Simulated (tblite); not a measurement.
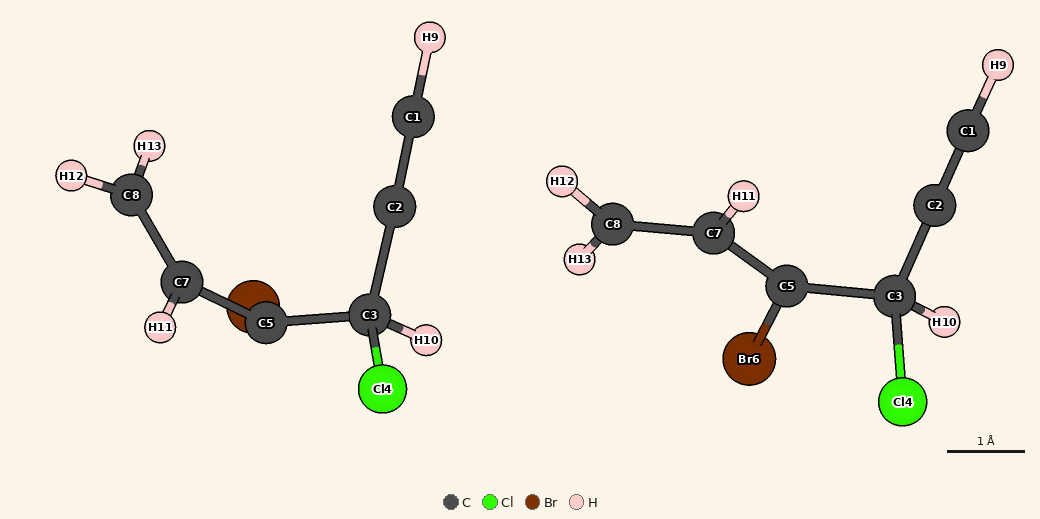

Two geometries of C$_{6}$H$_{5}$BrCl (multiplicity 2), drawn at one scale. One is the start of a relaxation, the other its converged end. The picture is a ball-and-stick view, seen face on.

Computed with GFN2-xTB geometry optimisation, gas phase in tblite 0.8.0. 

Q: Which geometry has the lower energy?

A: The right one is the relaxed one. The largest moves after the best rigid fit, 1.91 Å, are those of H11 and H13. By element the largest moves are H 1.91 Å, Br 0.79 Å, C 0.73 Å, Cl 0.47 Å. Near-neighbour distances that change, for instance: C5–C7 1.478 → 1.395 Å, C3–Cl4 1.787 → 1.868 Å, C2–C3 1.474 → 1.440 Å, C1–H9 1.073 → 1.049 Å. Bond angles that change, for instance: C3–C5–C7 115.9° → 123.1°, Cl4–C3–H10 110.7° → 103.9°, C2–C3–H10 105.0° → 111.0°. The energy falls by 16.8 kcal/mol in 108 geometry steps. The run took 0.71 s on 1 thread of Arm Neoverse V2 (shared host).
